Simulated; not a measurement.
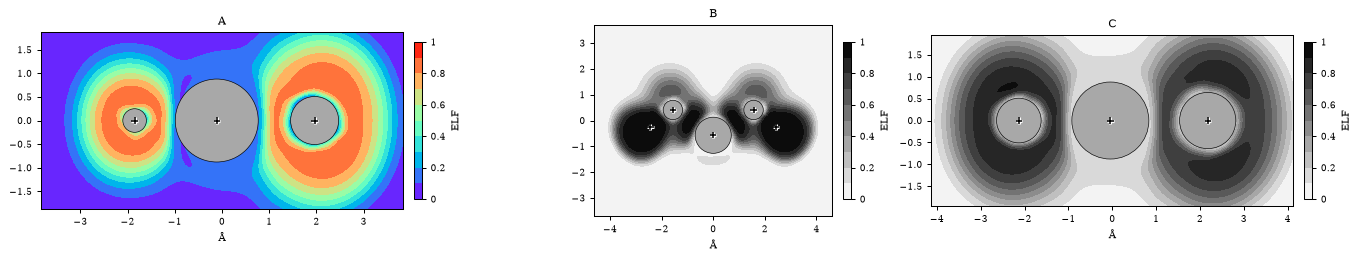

The electron localisation function of 3 systems, each on a plane through atoms (crosses mark nuclei in the plane; grey discs cover the cores).

These are results of RKS PBE0-D4/def2-TZVPP, not measurements.

System 1: BrClZn, a plane that holds the molecular axis. Geometry: PBE0-D4/def2-TZVP.

```xyz
3

Cl   -1.7440    0.8551   -0.8686
Zn   -0.0398   -0.0033   -0.0224
Br    1.7730   -0.9167    0.8777
```

System 2: C₂H₆F₂Si, the plane of atoms Si2, C1 and H8. Geometry: PBE0-D4/def2-TZVP.

```xyz
11

C    -1.5541    0.2322    0.2483
Si    0.0943    0.2730   -0.5786
C     1.4759   -0.5257    0.3466
F    -0.0335   -0.4234   -2.0088
F     0.4840    1.7932   -0.8680
H    -1.5182    0.7435    1.2132
H    -1.8780   -0.7971    0.4201
H    -2.3059    0.7266   -0.3712
H     1.6260   -0.0429    1.3152
H     2.4081   -0.4526   -0.2182
H     1.2664   -1.5836    0.5222
```

System 3: ClFZn (SMILES [F][Zn][Cl]), a plane that holds the molecular axis. Geometry: PBE0-D4/def2-TZVP.

```yaml
atoms:
  - { symbol: F, position_ang: [-1.4967, 0.7876, -0.7398] }
  - { symbol: Zn, position_ang: [-0.0934, 0.0271, -0.0486] }
  - { symbol: Cl, position_ang: [1.5792, -0.8795, 0.7751] }
```

### Match each panel to its system.

Panel A is system 3, ClFZn: the plane holds F, Zn and Cl. Zn–F (1.74 Å): the ELF peaks at about 0.80 in the valence shell of F, 0.5 Å from its nucleus, and is about 0.15 at the midpoint. Panel B is system 2, C₂H₆F₂Si: the plane holds C, Si and H. C–Si (1.84 Å): the ELF peaks at about 0.95 between the atoms (localised, covalent bonding). Panel C is system 1, BrClZn: the plane holds Cl, Zn and Br. Zn–Cl (2.09 Å): the ELF peaks at about 0.80 in the valence shell of Cl, 0.8 Å from its nucleus, and is about 0.45 at the midpoint.

Cost: 3 timed runs behind this (PBE0-D4/def2-TZVPP single point; inputs of 3 to 11 atoms) needed 1 to 2.6 s of wall time each, on 4 threads of Arm Neoverse V1 or Arm Neoverse V2. Launch command: `dft run in.yaml --threads 4 --pin off --events-out ev --progress --plain --max-ram 10444MiB`. The hosts were shared, so the times are rough. The program was a development build.
